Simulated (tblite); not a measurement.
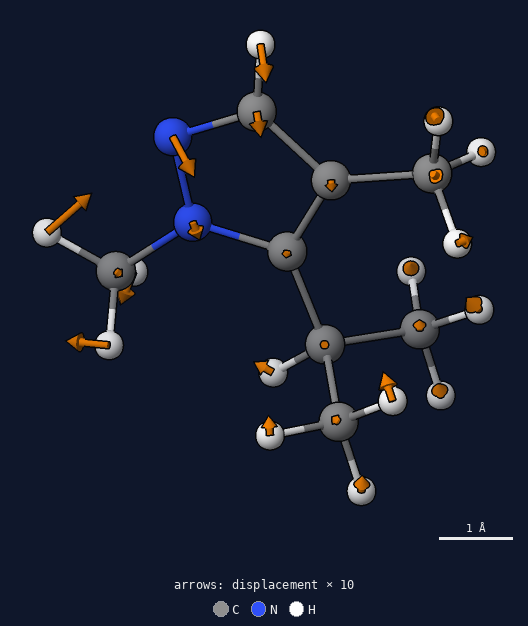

This is a relaxation of C₈H₁₄N₂. The starting structure is drawn; orange arrows show the displacements, magnified 10 times. The two geometries are superimposed by the best rigid fit.

The picture is a ball-and-stick view, seen from a free direction.

The calculation used GFN2-xTB geometry optimisation, gas phase (tblite). 

Question: Describe the change and its energy.

Answer: Over 39 geometry steps the energy falls by 2.55 kcal/mol. The atom that moves furthest after the best rigid fit is an H atom (0.085 Å). Largest moves by element: H 0.085 Å, N 0.070 Å, C 0.038 Å. Among the contacts that change: C–N 1.342 → 1.318 Å, C–C 1.420 → 1.403 Å, C–N 1.373 → 1.358 Å, N–N 1.345 → 1.330 Å. Bond angles that change, for instance: N–C–H 109.8° → 106.8°, N–C–H 108.2° → 111.2°, H–C–H 111.5° → 109.2°.
